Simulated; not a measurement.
# States layer by layer in Sc₂CF₂ MXene under Zr₂CF₂ MXene

The density of states of Sc₂CF₂ MXene under Zr₂CF₂ MXene, projected onto the atoms of each layer (r²SCAN-D4, 18 × 18 k-points in the plane). Symbols along the top name the layers, the dashed line is the Fermi level. The brightest or darkest 1 % of values share one colour.

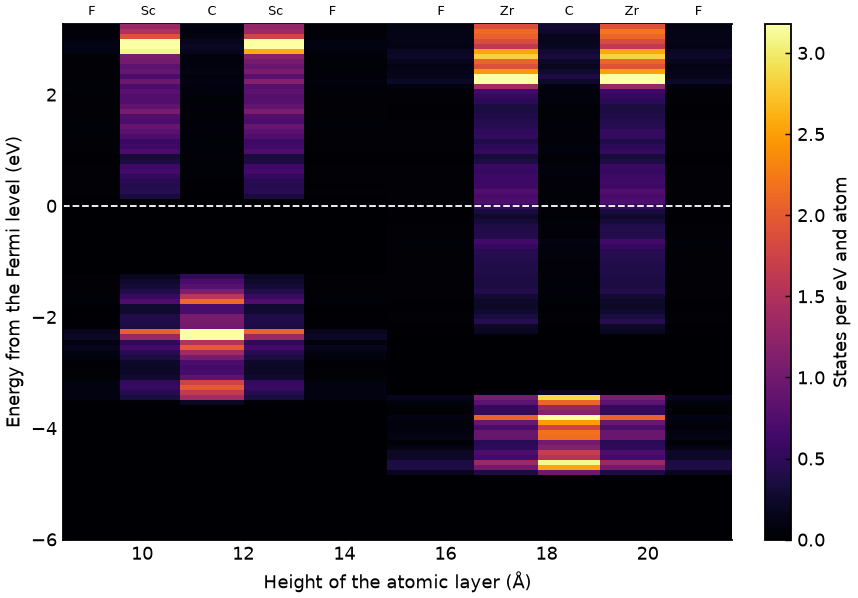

Within 1 eV of the Fermi level the Zr layers at 17.2 and 19.7 Å have the most states, 0.51 per eV and atom, and several layers, among them the F one at 13.8 Å, the fewest, 0.01. Only some of the empty bands were computed, so the map stops below the last of them and may lack states near its top. Both sheets share one cell in the plane, so at least one of them is strained.

The run (SCF, bands and DOS, r2SCAN-D4, ZrScCF2, 10 atoms, k-mesh 18×18×1, cutoff 500 eV) took 82 s on 4 threads of Arm Neoverse V1, shared host.
